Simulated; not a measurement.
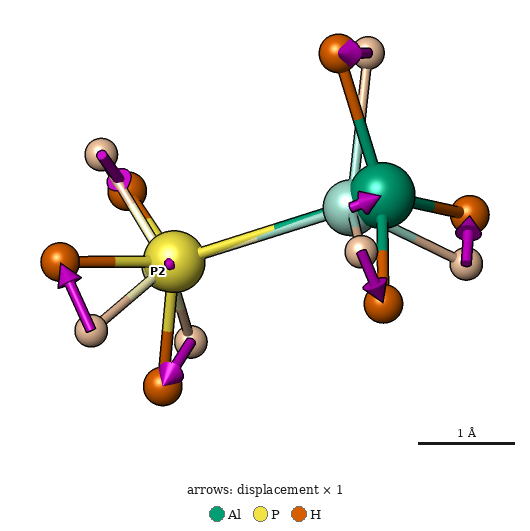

A relaxation of AlPH$_{6}$ (coarse preliminary run). The starting structure is drawn faded, the final one solid; purple arrows show the displacements, at their true length. The two geometries are superimposed by the best rigid fit.

Style: ball-and-stick. Shown at a tilt.

The calculation used RKS PBE-D4/def2-SVP.

Input file:
```yaml
crystal:
  periodic: [false, false, false]
  atoms:
    - {symbol: Al, position_ang: [-0.333500, 0.089800, -1.037600]}
    - {symbol: P, position_ang: [0.378700, -0.155900, 1.085600]}
    - {symbol: H, position_ang: [0.407700, -0.809100, -2.053200]}
    - {symbol: H, position_ang: [-1.857900, -0.233500, -1.117500]}
    - {symbol: H, position_ang: [-0.184700, 1.652400, -1.499600]}
    - {symbol: H, position_ang: [0.867200, 1.089100, 1.577800]}
    - {symbol: H, position_ang: [1.447100, -1.102000, 1.091700]}
    - {symbol: H, position_ang: [-0.632500, -0.587900, 1.896900]}
basis:
  gaussian: {orbitals: def2-SVP}
hamiltonian: {xc: pbe, dispersion: d4}
relax: {f_tol: 0.03, max_steps: 250}
```

> What happened in the run?

The largest moves after the best rigid fit, 0.80 Å, are those of H7 and H8. Largest moves by element: H 0.80 Å, Al 0.37 Å, P 0.09 Å. Near-neighbour distances that change, for instance: Al1–P2 2.253 → 2.531 Å, Al1–H3 1.546 → 1.612 Å, P2–H8 1.367 → 1.430 Å, Al1–H4 1.560 → 1.612 Å. Among the angles between lasting bonds that change: P2–Al1–H3 113.8° → 96.7°, P2–Al1–H4 109.5° → 96.6°, H4–Al1–H5 105.8° → 118.7°. Among other motions, groups turn about Al1–P2 by about 60°. The optimiser took 21 steps.

Timing: the run behind this (8 atoms in its input) needed 8.5 s (wall time) on 2 threads (processor not recorded). The program was a development build.
